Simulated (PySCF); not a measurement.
## Run report: C$_{7}$H$_{11}$BClNSi, NMR shielding calculation

System: C$_{7}$H$_{11}$BClNSi.
Method: GIAO CAM-B3LYP/6-31G* NMR shielding, non-relativistic, gas phase (PySCF 2.14.0).

The geometry comes from this level: GFN2-xTB. Figures and captions count atoms from 1; the log counts them from 0 in places.

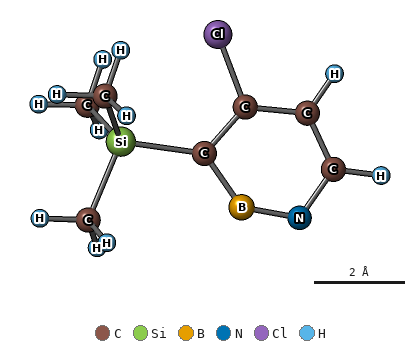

**Figure 1.** The structure (ball-and-stick view, seen on its broad side).

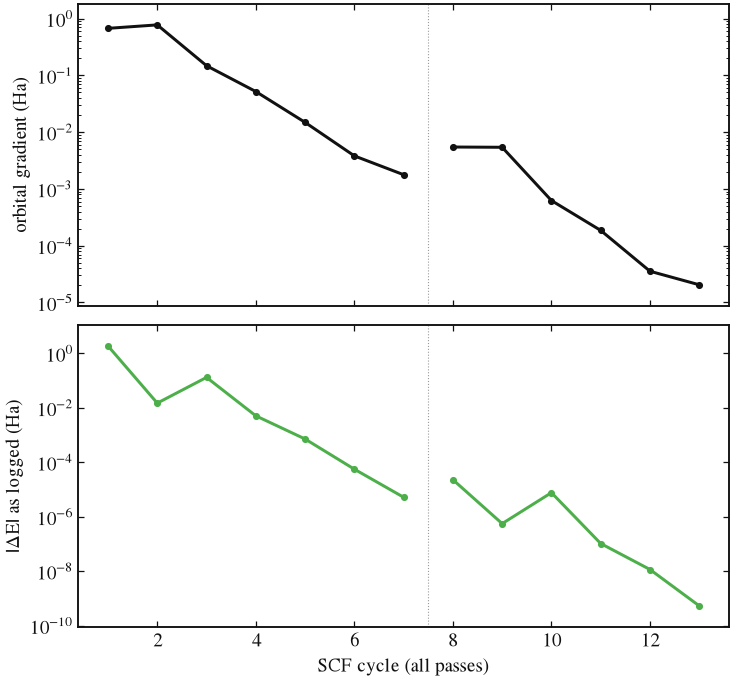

**Figure 2.** Convergence of the self-consistent field: orbital gradient and size of the energy change against the SCF cycle. The dotted line marks the change from a coarse to the final integration grid. The first 7 cycles use a coarse grid, the final grid takes over at cycle 8, and the field converges after 13 cycles in all.

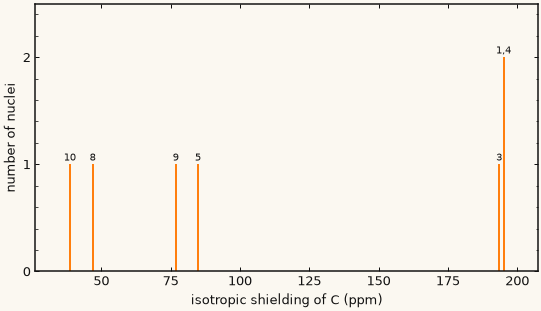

**Figure 3.** Isotropic shieldings of the carbon nuclei in this fixed geometry, labelled by atom number; shielding grows to the right, so chemical shift grows to the left. The least shielded is C10 (38.6 ppm), the most shielded C4 (195.1 ppm).

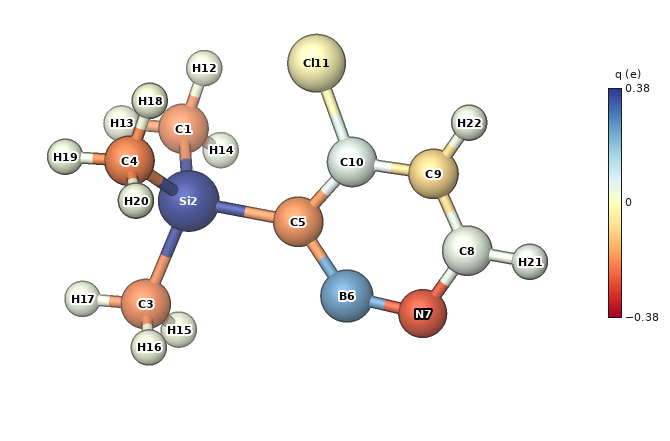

**Figure 4.** Hirshfeld charges, as the colour of each atom (ball-and-stick view, seen at a tilt; atoms are numbered from 1 in the order of the input). By element: C −0.20 to +0.06, Si +0.36, B +0.25, N −0.26, Cl −0.02 and H +0.03 to +0.05 e.

These pictures come from the run below.

The input
```
{"job": {"xc": "CAM-B3LYP", "basis": "6-31G*", "kind": "nmr", "pop": true}, "charge": 0, "multiplicity": 1}
C     -1.102815     0.093658    -2.199616
Si    -1.083908     0.042072    -0.293121
C     -2.140958    -1.428982     0.306052
C     -1.761670     1.654250     0.468338
C      0.664501    -0.313491     0.347902
B      1.224730    -1.410188     1.134577
N      2.425921    -1.699742     1.605374
C      3.374500    -0.812979     1.317973
C      3.068104     0.312045     0.575697
C      1.757093     0.523384     0.124445
Cl     1.496058     1.967563    -0.794683
H     -0.559098     0.948368    -2.587990
H     -2.122000     0.156957    -2.569290
H     -0.654300    -0.801288    -2.621819
H     -1.773170    -2.370623    -0.090279
H     -2.138961    -1.505135     1.389222
H     -3.173104    -1.322277    -0.011845
H     -1.222794     2.527234     0.115399
H     -2.808015     1.787749     0.209897
H     -1.689592     1.638888     1.552318
H      4.377124    -1.003051     1.681069
H      3.831944     1.034973     0.339532
```

The first line tells a small driver script what to run in PySCF; the rest is the geometry in Å.

Launched with:
```bash
OMP_NUM_THREADS=1 python <driver script> task.json out
```

Log
```
coarse grid: 19824 points
cycle   1  E = -1102.4087274684  dE =  1.875e+00  |g| = 6.734e-01  |ddm| = 4.547e+00
cycle   2  E = -1102.3938131470  dE =  1.491e-02  |g| = 7.747e-01  |ddm| = 1.232e+00
cycle   3  E = -1102.5253374861  dE = -1.315e-01  |g| = 1.478e-01  |ddm| = 6.827e-01
cycle   4  E = -1102.5304275757  dE = -5.090e-03  |g| = 5.192e-02  |ddm| = 1.746e-01
cycle   5  E = -1102.5311443595  dE = -7.168e-04  |g| = 1.487e-02  |ddm| = 6.345e-02
cycle   6  E = -1102.5312001495  dE = -5.579e-05  |g| = 3.819e-03  |ddm| = 1.775e-02
cycle   7  E = -1102.5312053422  dE = -5.193e-06  |g| = 1.780e-03  |ddm| = 6.232e-03
final grid: 183424 points
cycle   8  E = -1102.4299876247  dE = -2.294e-05  |g| = 5.472e-03  |ddm| = 2.059e-02
cycle   9  E = -1102.4299881831  dE = -5.584e-07  |g| = 5.415e-03  |ddm| = 1.091e-02
cycle  10  E = -1102.4299958369  dE = -7.654e-06  |g| = 6.245e-04  |ddm| = 5.539e-03
cycle  11  E = -1102.4299959405  dE = -1.036e-07  |g| = 1.860e-04  |ddm| = 8.387e-04
cycle  12  E = -1102.4299959521  dE = -1.152e-08  |g| = 3.552e-05  |ddm| = 2.844e-04
cycle  13  E = -1102.4299959526  dE = -5.316e-10  |g| = 2.051e-05  |ddm| = 6.595e-05
converged SCF energy = -1102.4299959526

GIAO shielding tensors (ppm)
atom      isotropic    diamagn.    paramagn.     s11        s22        s33       span
  0 C      195.024     250.892     -55.868    190.462    194.026    200.584     10.122
  1 Si     420.908     883.308    -462.400    404.321    426.957    431.446     27.126
  2 C      193.460     251.211     -57.750    186.184    192.970    201.227     15.043
  3 C      195.077     250.882     -55.805    190.444    194.130    200.655     10.211
  4 C       84.831     259.398    -174.566     36.431     84.256    133.807     97.376
  5 B       47.771     214.483    -166.712    -21.297     31.301    133.311    154.608
  6 N       10.518     340.081    -329.563   -165.646     83.207    113.993    279.639
  7 C       46.855     255.821    -208.966    -27.856     32.807    135.615    163.470
  8 C       76.830     257.955    -181.125     -9.244     88.590    151.145    160.389
  9 C       38.634     260.430    -221.797    -59.713     54.935    120.679    180.393
 10 Cl     693.071    1150.543    -457.472    490.095    609.880    979.236    489.141
 11 H       31.543      31.610      -0.067     25.836     31.556     37.238     11.402
 12 H       32.406      30.264       2.142     28.015     29.741     39.463     11.448
 13 H       32.362      31.577       0.785     28.624     29.845     38.616      9.992
 14 H       32.332      31.831       0.500     28.444     30.019     38.532     10.088
 15 H       32.333      31.835       0.498     28.438     30.021     38.540     10.102
 16 H       32.351      30.305       2.047     27.763     29.976     39.315     11.552
 17 H       31.553      31.608      -0.056     25.848     31.559     37.251     11.403
 18 H       32.406      30.261       2.145     28.024     29.733     39.463     11.439
 19 H       32.367      31.576       0.791     28.614     29.848     38.639     10.026
 20 H       24.784      25.945      -1.161     20.657     25.691     28.005      7.348
 21 H       25.964      29.531      -3.567     22.031     24.824     31.036      9.005
```

Summary

| quantity | value |
| --- | --- |
| outcome | converged |
| total energy | −1102.429996 hartree |
| HOMO | −7.97 eV |
| LUMO | −0.56 eV |
| dipole moment | 0.94 D |
| isotropic shielding, C | 38.6 to 195.1 ppm |
| isotropic shielding, Si | 420.9 ppm |
| isotropic shielding, B | 47.8 ppm |
| isotropic shielding, N | 10.5 ppm |
| isotropic shielding, Cl | 693.1 ppm |
| hardware | 1 CPU thread, shared host |
| wall time | 57 s |
| peak memory | 1.1 GiB |

Hardware used: one thread of Intel Xeon Platinum 8581C. The machine was shared with other jobs.
